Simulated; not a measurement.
# InF (model cell, started as layered BN type), mode at q = (0, -0.5, 0) of 149.5i cm⁻¹, pattern of space group no. 62: energy from the parent against largest atomic shift, fitted and tested on a withheld row

System: InF (model cell, started as layered BN type), mode at q = (0, -0.5, 0) of 149.5i cm⁻¹, pattern of space group no. 62, 4 In and 4 F in the cell. Cell as run: a = 4.459, b = 5.557, c = 7.722 Å, angles 90.0, 90.0, 90.0°, 8 atoms. From the study “InF (model cell, started as layered BN type): following an unstable mode”.

Method: DFT PBEsol, scalar-relativistic, plane waves, PAW. Settings shared by all rows: cutoff 420 eV. Each path keeps the symmetry of its pattern, so a lower phase may lie along a pattern not tried. The volume moved by more than a tenth on the k mesh of the start, so the energy gain is rough. The starting cell was built on a prototype and not taken from a measurement, so the phase need not exist.

Computed values, one withheld:

| largest atomic shift (Å) | energy from the parent (meV/atom) |
| --- | --- |
| 0 | 0.00 |
| 0.04 | -0.62 |
| 0.08 | -2.48 |
| 0.14 | -7.43 |
| 0.22 | -17.47 |
| 0.32 | -33.39 |
| 0.45 | ? |
| 0.6 | -52.26 |

**Question.** What energy from the parent should the row at largest atomic shift = 0.45 Å hold? Fit a suitable law to the other rows.

**Law.** Measured from the parent, where it is zero, the energy is expanded in even powers of the amplitude, as for a mode whose two signs are alike. In symbols, E = c2 u² + c4 u⁴ + c6 u⁶, with energy from the parent in meV/atom.

**Fit.** Least squares on 6 rows gives c2 = -391.295, c4 = 618.323 and c6 = 181.576.

| largest atomic shift (Å) | computed | fit | computed − fit |
| --- | --- | --- | --- |
| 0.04 | -0.62 | -0.624 | 0.004 |
| 0.08 | -2.48 | -2.479 | -0.001 |
| 0.14 | -7.43 | -7.430 | 0.000 |
| 0.22 | -17.47 | -17.470 | 0.000 |
| 0.32 | -33.39 | -33.390 | 0.000 |
| 0.6 | -52.26 | -52.260 | 0.000 |

The quadratic term is negative, so the parent is unstable along this mode; the fit's minimum lies at u = 0.531 Å, 57.1 meV/atom down.

**Prediction.** At largest atomic shift = 0.45 Å the law predicts -52.374 meV/atom. The computed value is -52.50 meV/atom, 0.126 below the prediction (0.2 % of it). The row lies between fitted rows, so this is an interpolation. The miss is 66 times the rms residual of the fit, 0.002.

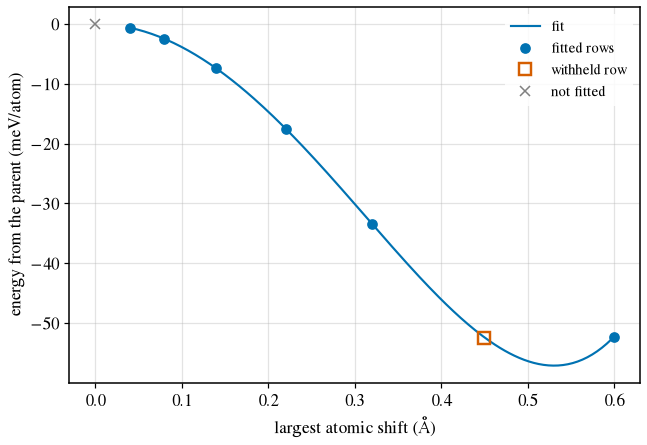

The rows, the fitted law and the withheld row.

Measured cost of this study's runs, whether or not they are used above (PBEsol, InF, cutoff 420 eV), all on 4 threads of Intel Xeon 6975P-C (Granite Rapids), shared host:

| run | atoms | k-mesh | q-mesh | runs | wall time |
| --- | --- | --- | --- | --- | --- |
| SCF | 4 | 6×6×4 | – | 1 | 0.93 s |
| cell relaxation | 4 | 9×9×4 | – | 1 | 29 s |
| cell relaxation | 4 | 10×10×4 | – | 2 | 15 to 37 s each |
| DFPT phonons and Raman tensors | 4 | 10×10×4 | 2×2×1 | 1 | 12 min |
| SCF | 4 | 10×10×4 | – | 10 | 1.8 to 3.9 s each |
| DFPT phonons and Raman tensors | 4 | 10×10×4 | – | 1 | 7.4 min |
| SCF | 8 | 6×4×4 | – | 8 | 2.2 to 2.5 s each |

[Hosts, paths, dates, database ids (printed as entryN), source tags and the programs' standing remarks are cut or masked in the printed files.]
